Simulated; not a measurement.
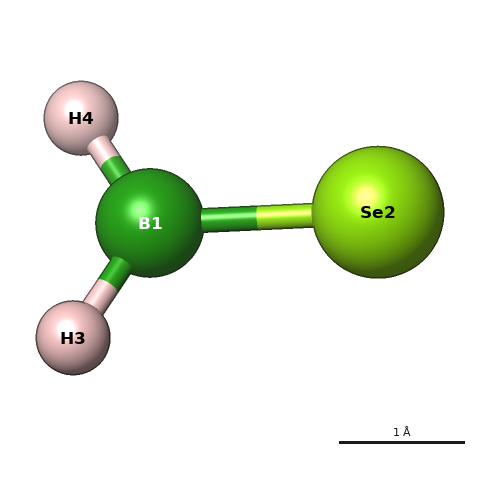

(Drawn from a calculation with the program.)

The view is orthographic, and the bar gives the scale. Charge 0, doublet. Geometry: atoms displaced at random (about 0.015 Å) from a stationary point of GFN2-xTB.

Reconstruct the coordinates (Å) as seen: x to the right, y up, z towards the viewer, origin at the mean of the atomic positions.

```xyz
4
BH2Se
B   -0.16   0.00  -0.03
Se   1.66   0.08   0.21
H   -0.78  -0.92   0.40
H   -0.72   0.84  -0.58
```

The CCSD(T)/def2-TZVPP run behind this (4 atoms in its input) needed 42 s of wall time on 4 threads (processor not recorded). The program was a development build.
